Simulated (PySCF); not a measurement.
## Geometry relaxation, with input and output: C2H10OSi2

System: C2H10OSi2.
Method: PBE0-D3(BJ)/def2-SVP geometry optimisation, gas phase (PySCF 2.14.0).

It belongs to a series of runs on one base structure; here: H on Si replaced by CH2OCH3.

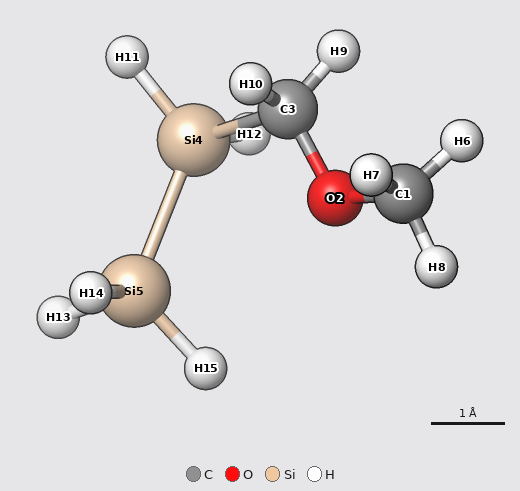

*The input geometry (ball-and-stick view, seen at a tilt; atoms are numbered from 1 in the order of the input).*

Bond lengths as drawn: C–H 1.09 to 1.12 Å, C–O 1.37 to 1.41 Å, C–Si 1.94 Å, H–Si 1.44 to 1.48 Å and Si–Si 2.29 Å.

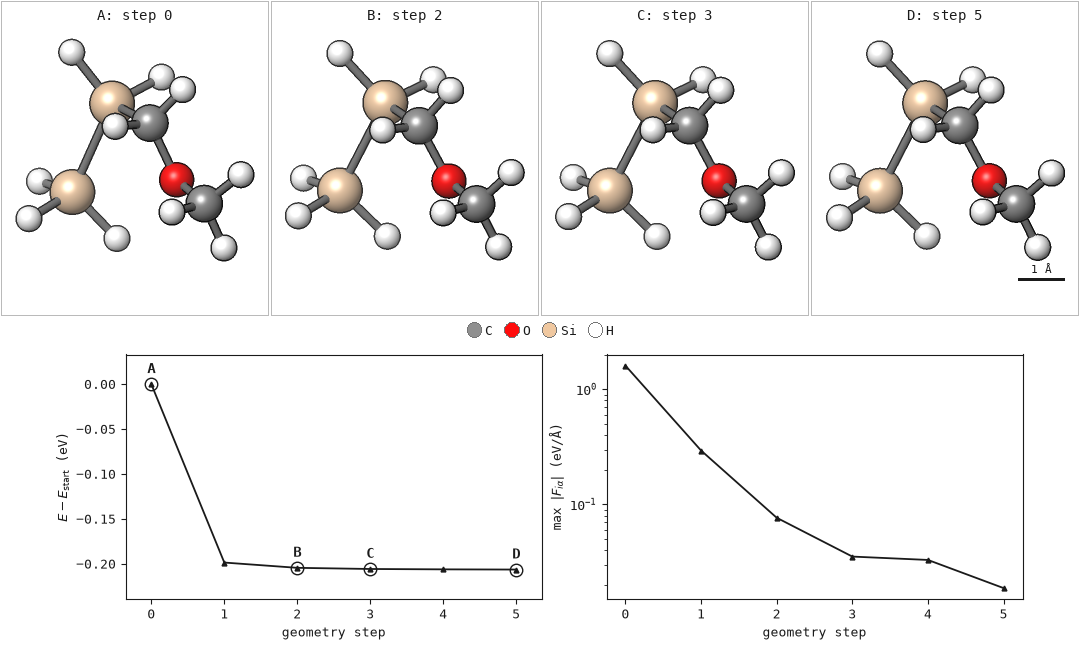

*Frames of the relaxation (ball-and-stick view, seen at a tilt) above the curves, on which the letters mark them (steps are counted from 0).*

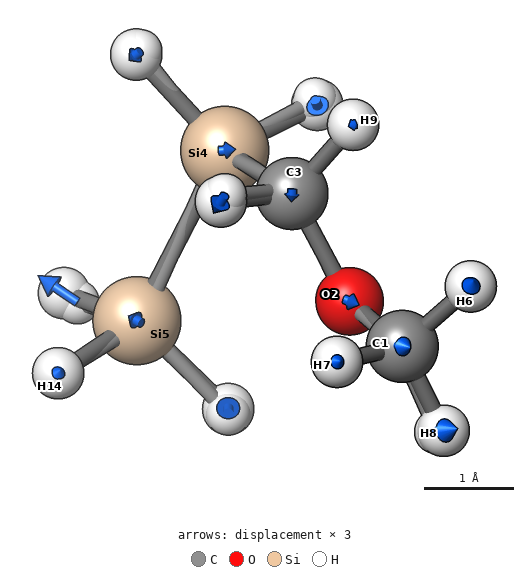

*Start (faint) and end (solid) with the displacements as blue arrows, magnified 3 times (ball-and-stick view, seen at a tilt). The two geometries are laid on each other by the best rigid fit.*

Over 5 geometry steps the energy falls by 0.206 eV. The largest force component goes from 1.6 to 0.019 eV/Å. The largest move after the best rigid fit is that of H13, 0.19 Å. Largest moves by element: H 0.19 Å, C 0.09 Å, Si 0.07 Å, O 0.07 Å. Among the contacts that change: Si5–H13 1.439 → 1.497 Å, Si4–Si5 2.289 → 2.341 Å, C3–Si4 1.942 → 1.902 Å, Si5–H15 1.454 → 1.493 Å. Among the angles that change: Si5–Si4–H11 119.4° → 111.6°, C3–Si4–H12 104.5° → 110.8°, Si4–Si5–H15 114.6° → 110.7°. (Atoms are counted from 1 in the order of the input.)

The input that produced these results follows, with the program's output.

### Input
```
{"job": {"xc": "PBE0", "basis": "def2-SVP", "d3": "d3bj", "grid": 1, "shake": 0.01, "kind": "geom"}, "charge": 0, "multiplicity": 1}
C     -1.880740     1.414070    -0.150140
O     -0.937280     0.429220    -0.264250
C     -0.612210    -0.172060     0.964320
Si     0.781800    -1.438990     0.490630
Si     2.090400    -0.399320    -1.073840
H     -2.839810     1.050430     0.262800
H     -1.540750     2.258390     0.485430
H     -2.068100     1.820430    -1.165010
H     -1.483020    -0.615770     1.451080
H     -0.225630     0.587680     1.686120
H      1.378880    -1.865390     1.761350
H      0.050080    -2.633880     0.010620
H      3.214670    -1.229140    -1.418530
H      2.644590     0.867550    -0.553320
H      1.411780    -0.090620    -2.321860
```

The first line tells a small driver script what to run in PySCF; the rest is the geometry in Å.

Launched with:
```bash
OMP_NUM_THREADS=1 python <driver script> task.json out
```

### Log
```
step   0  E = -735.68207394  max force = 0.031198
step   1  E = -735.68937027  max force = 0.005717
step   2  E = -735.68958607  max force = 0.001491
step   3  E = -735.68963354  max force = 0.000687
step   4  E = -735.68964863  max force = 0.000641
step   5  E = -735.68965686  max force = 0.000366
optimisation converged
```

### Trajectory as extended XYZ (Å, eV, eV/Å), 6 frames, from step=0 to step=5
```
15
Properties=species:S:1:pos:R:3:forces:R:3 step=0 energy=-20018.92890
C    -1.8807    1.4141   -0.1501   -0.5709   1.0077  -0.5037
O    -0.9373    0.4292   -0.2642    0.3502  -0.5648   0.1447
C    -0.6122   -0.1721    0.9643    1.2243   0.2530  -0.3469
Si    0.7818   -1.4390    0.4906   -1.6043   0.2779   0.6867
Si    2.0904   -0.3993   -1.0738    0.0078   0.4976   0.2180
H    -2.8398    1.0504    0.2628   -0.0692  -0.0922   0.0332
H    -1.5408    2.2584    0.4854    0.0192  -0.0507   0.0527
H    -2.0681    1.8204   -1.1650   -0.0386  -0.0904   0.2661
H    -1.4830   -0.6158    1.4511   -0.4206  -0.4050   0.1209
H    -0.2256    0.5877    1.6861    0.0158  -0.1041  -0.1402
H     1.3789   -1.8654    1.7613    0.6037  -0.0966   0.3720
H     0.0501   -2.6339    0.0106    0.0483  -0.2791  -0.3760
H     3.2147   -1.2291   -1.4185    0.9414  -0.7311  -0.2216
H     2.6446    0.8676   -0.5533    0.0519   0.3023   0.2651
H     1.4118   -0.0906   -2.3219   -0.5590   0.0755  -0.5710
15
Properties=species:S:1:pos:R:3:forces:R:3 step=1 energy=-20019.12744
C    -1.9178    1.5154   -0.1389    0.1638  -0.2812   0.0889
O    -0.9796    0.4836   -0.2808   -0.0652   0.1331  -0.0766
C    -0.5716   -0.0925    0.9304   -0.2940  -0.1517   0.0677
Si    0.6719   -1.4767    0.5056    0.0750   0.1606  -0.0226
Si    2.1274   -0.5298   -1.0675    0.0135  -0.0604  -0.0260
H    -2.8411    1.1569    0.3558   -0.0179   0.0108   0.0157
H    -1.5132    2.3569    0.4538    0.0118   0.0449   0.0252
H    -2.1757    1.8766   -1.1413    0.0050   0.0345  -0.0860
H    -1.4444   -0.5083    1.4899    0.1697   0.0771  -0.0452
H    -0.0984    0.6572    1.5983    0.0489  -0.0158   0.0225
H     1.4032   -1.8844    1.7465   -0.0253  -0.0173   0.0229
H    -0.0200   -2.6736   -0.0595   -0.0467  -0.0120   0.0113
H     3.2977   -1.4120   -1.3924   -0.0758   0.0249   0.0428
H     2.6557    0.7516   -0.5038   -0.0033   0.0289  -0.0271
H     1.3754   -0.2527   -2.3278    0.0405   0.0236  -0.0135
15
Properties=species:S:1:pos:R:3:forces:R:3 step=2 energy=-20019.13332
C    -1.9091    1.5079   -0.1359    0.0488  -0.0572  -0.0440
O    -0.9787    0.4767   -0.2843   -0.0539   0.0485   0.0231
C    -0.5808   -0.0987    0.9300   -0.0386  -0.0767   0.0479
Si    0.6694   -1.4673    0.5060    0.0681   0.0320  -0.0205
Si    2.1219   -0.5234   -1.0724   -0.0174  -0.0085  -0.0005
H    -2.8381    1.1536    0.3526   -0.0032   0.0070  -0.0011
H    -1.5015    2.3440    0.4654   -0.0070   0.0105   0.0039
H    -2.1577    1.8806   -1.1394   -0.0100   0.0214   0.0075
H    -1.4458   -0.5137    1.4913    0.0148   0.0302  -0.0177
H    -0.1028    0.6477    1.5996    0.0102   0.0094  -0.0024
H     1.3950   -1.8716    1.7522   -0.0048  -0.0183   0.0012
H    -0.0259   -2.6670   -0.0530   -0.0088  -0.0057   0.0051
H     3.2881   -1.4115   -1.3758   -0.0077  -0.0102   0.0199
H     2.6493    0.7658   -0.5239   -0.0075   0.0098  -0.0162
H     1.3867   -0.2549   -2.3440    0.0171   0.0076  -0.0061
15
Properties=species:S:1:pos:R:3:forces:R:3 step=3 energy=-20019.13461
C    -1.9105    1.5091   -0.1338    0.0117   0.0087  -0.0104
O    -0.9846    0.4761   -0.2817   -0.0184  -0.0008  -0.0019
C    -0.5869   -0.1035    0.9314    0.0353   0.0041   0.0124
Si    0.6727   -1.4635    0.5049    0.0066   0.0079  -0.0104
Si    2.1234   -0.5232   -1.0765   -0.0160   0.0120   0.0062
H    -2.8438    1.1578    0.3486   -0.0047   0.0014  -0.0034
H    -1.5036    2.3411    0.4746   -0.0055  -0.0008  -0.0008
H    -2.1539    1.8920   -1.1354    0.0033  -0.0061   0.0139
H    -1.4500   -0.5174    1.4924   -0.0269  -0.0064   0.0036
H    -0.1082    0.6430    1.6012   -0.0010   0.0036  -0.0028
H     1.3973   -1.8676    1.7521    0.0024  -0.0086  -0.0065
H    -0.0199   -2.6671   -0.0510    0.0039   0.0000   0.0006
H     3.2897   -1.4163   -1.3591    0.0121  -0.0132   0.0093
H     2.6466    0.7734   -0.5415   -0.0054   0.0016  -0.0076
H     1.4014   -0.2658   -2.3578    0.0025  -0.0036  -0.0022
15
Properties=species:S:1:pos:R:3:forces:R:3 step=4 energy=-20019.13502
C    -1.9115    1.5106   -0.1311   -0.0092   0.0253  -0.0001
O    -0.9888    0.4758   -0.2801    0.0025  -0.0163  -0.0037
C    -0.5905   -0.1058    0.9322    0.0330   0.0196   0.0045
Si    0.6744   -1.4607    0.5033   -0.0177  -0.0027   0.0014
Si    2.1243   -0.5229   -1.0788   -0.0023   0.0092   0.0031
H    -2.8485    1.1614    0.3459    0.0003  -0.0030  -0.0016
H    -1.5053    2.3398    0.4818    0.0003  -0.0066  -0.0004
H    -2.1498    1.8984   -1.1316   -0.0001  -0.0029   0.0010
H    -1.4542   -0.5206    1.4920   -0.0133  -0.0104   0.0034
H    -0.1127    0.6412    1.6024   -0.0054  -0.0023  -0.0007
H     1.4000   -1.8648    1.7498    0.0062  -0.0036  -0.0048
H    -0.0133   -2.6679   -0.0515    0.0022   0.0028  -0.0025
H     3.2940   -1.4181   -1.3433    0.0081  -0.0016   0.0042
H     2.6408    0.7808   -0.5550   -0.0027   0.0005  -0.0026
H     1.4110   -0.2790   -2.3675   -0.0019  -0.0081  -0.0013
15
Properties=species:S:1:pos:R:3:forces:R:3 step=5 energy=-20019.13524
C    -1.9117    1.5120   -0.1298   -0.0147   0.0188   0.0093
O    -0.9915    0.4751   -0.2791    0.0132  -0.0181  -0.0047
C    -0.5928   -0.1075    0.9329    0.0097   0.0178  -0.0026
Si    0.6749   -1.4590    0.5023   -0.0158  -0.0087   0.0078
Si    2.1242   -0.5219   -1.0798    0.0055   0.0028  -0.0004
H    -2.8512    1.1639    0.3434    0.0015  -0.0021  -0.0009
H    -1.5050    2.3378    0.4871    0.0013  -0.0033  -0.0007
H    -2.1464    1.9037   -1.1295    0.0014  -0.0031  -0.0029
H    -1.4570   -0.5245    1.4913    0.0013  -0.0051  -0.0003
H    -0.1168    0.6395    1.6040   -0.0048  -0.0024   0.0013
H     1.4029   -1.8628    1.7475    0.0050  -0.0009  -0.0023
H    -0.0078   -2.6689   -0.0526   -0.0027   0.0047  -0.0032
H     3.2999   -1.4147   -1.3284    0.0030   0.0069   0.0006
H     2.6313    0.7893   -0.5663   -0.0019   0.0010   0.0001
H     1.4168   -0.2941   -2.3748   -0.0019  -0.0082  -0.0011
```

### Summary

- outcome: converged
- total energy: −735.689657 hartree
- dipole moment: 1.82 D
- point group: C1
- hardware: 1 CPU thread, shared host
- wall time: 1.7 min
- peak memory: 0.51 GiB

Hardware used: one thread of Intel Xeon at 2.5 GHz. The machine was shared with other jobs.
